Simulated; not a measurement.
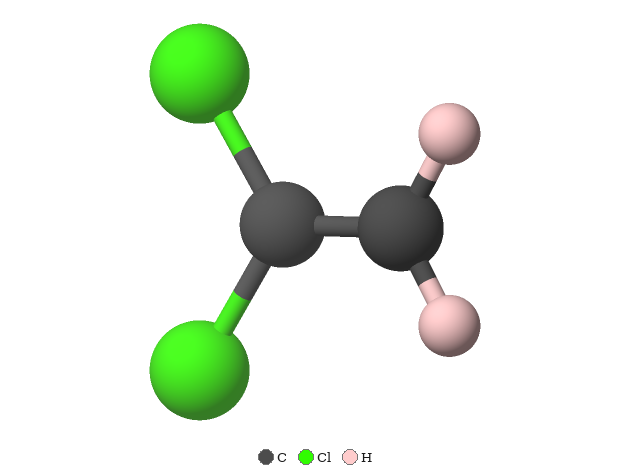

Ball-and-stick drawing of a structure. Every bond is drawn as one stick, whatever its order.

The computed structure is the end point of a PBE0-D4/def2-TZVP optimisation.

Identify the structure.

The molecule is C₂H₂Cl₂. This geometry has C2v symmetry. All atoms lie on one plane. Coordination: 2 C trigonal planar.

More results for the same structure follow; atom numbers are the same in all pictures, views and colours differ.

### Electronic properties

Level of theory: RKS PBE0-D4/def2-TZVPP.

Question: Give the HOMO energy (Kohn–Sham orbital) at this level.

Answer: −7.58 eV.

Question: What is the HOMO–LUMO gap?

Answer: 6.98 eV.

### Vibrations

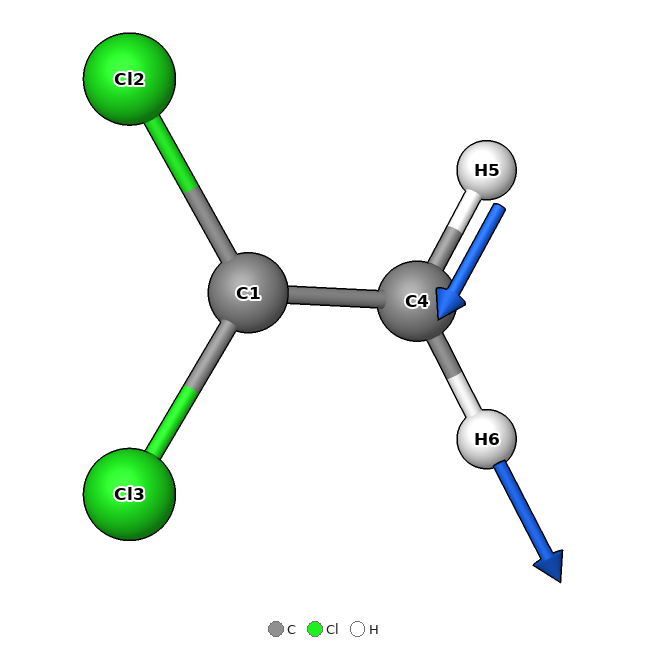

The arrows show one normal mode. Harmonic vibrations computed with RKS PBE0-D4/def2-TZVP at a stationary point of the same level.

Question: What kind of motion is it?

Answer: Mostly out-of-phase stretching of 2 C–H bonds.

Question: At what wavenumber does it lie?

Answer: 3290 cm⁻¹; it is mode 12 of 12 counted from the lowest.

### Dipole moment

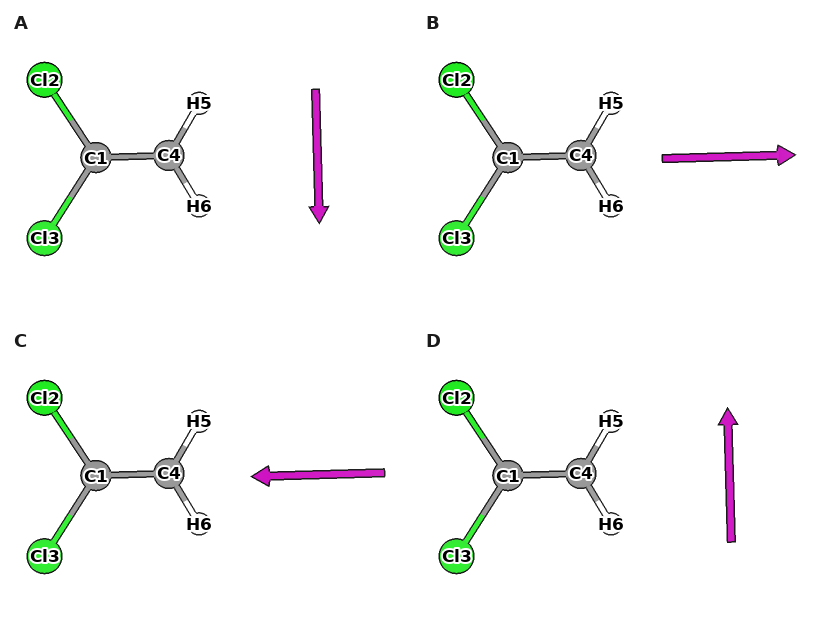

The same molecule four times, each with an arrow. Properties computed with RKS PBE0-D4/def2-TZVP.

Question: Which arrow points along the dipole moment, from the negative to the positive end?

Answer: B. The dipole moment is 1.25 D; it points from the side of Cl2, Cl3 to the side of H5, H6 (the outermost atoms at the two ends).

### Charges

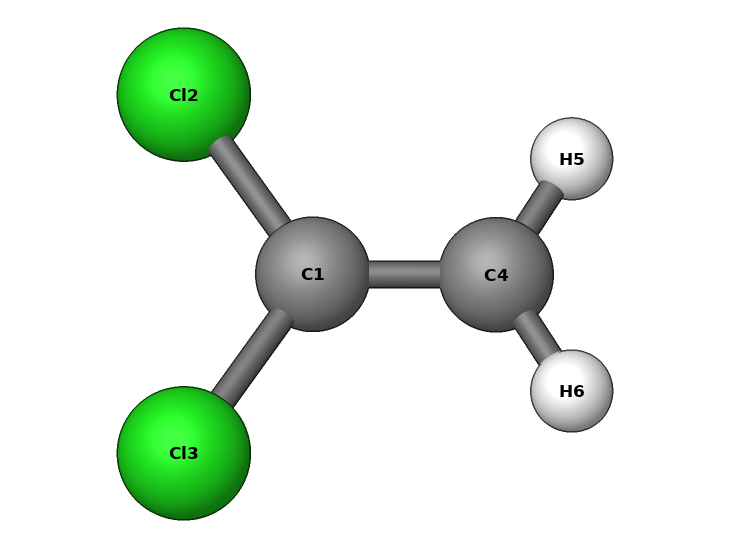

The questions are on Mulliken charges. Properties computed with RKS PBE0-D4/def2-TZVP.

Question: Which atom carries the highest charge (most positive or least negative)?

Answer: H5, H6 (0.16 e).

Question: And the lowest?

Answer: C4 (−0.29 e).

Give the Mulliken charges atom by atom.

| atom | value (e) |
| --- | --- |
| C1 | 0.08 |
| Cl2 | −0.05 |
| Cl3 | −0.05 |
| C4 | −0.29 |
| H5 | 0.16 |
| H6 | 0.16 |

Mulliken values depend strongly on the basis set and can even reverse the polarity of a bond.

Wall times with 6 atoms in the input: PBE0-D4/def2-TZVPP, 1.4 s; PBE0-D4/def2-TZVP relaxation, 9.5 s; PBE0-D4/def2-TZVP vibrational analysis, 21 s. They ran on 4 threads (processor not recorded). The times give a sense of scale, and aren't a controlled comparison. The program was a development build.
